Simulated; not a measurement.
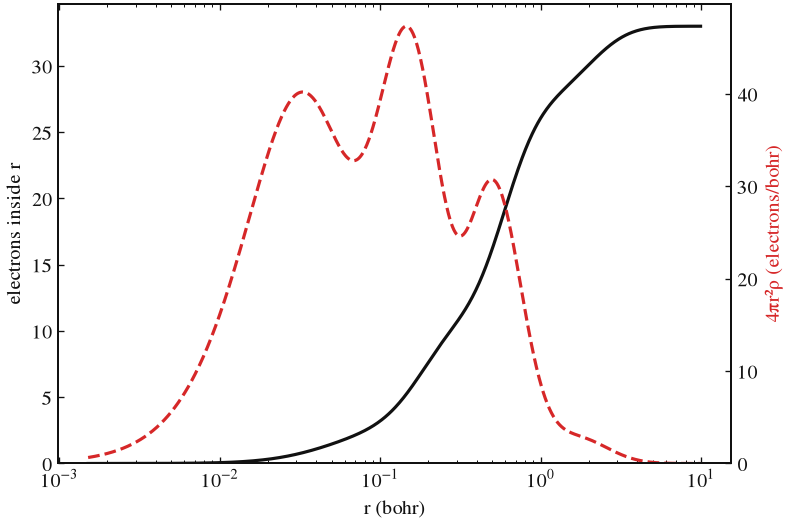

The neutral arsenic atom; electrons: [Ar] 3d10 4s2 4p3 (high spin). The calculation used the in-house radial solver at this level: non-relativistic Kohn-Sham, exchange-only B88, spin-polarised, spherical densities, point nucleus.

The plot shows the number of electrons inside radius r (solid) and the radial density 4πr²ρ (dashed).

### Describe it and give its main numbers.

The count levels off at 33 electrons. Half of them lie within 0.509 bohr, 90 % within 1.85 bohr and 99 % within 4.00 bohr. The radial density has minima at 0.0684 and 0.315 bohr, where the count stands at 2.1 and 11.0; these part the shells that the density resolves.

The run behind this took 0.27 s of wall time on one thread of Arm Neoverse N1. The host was shared, so the time is rough.
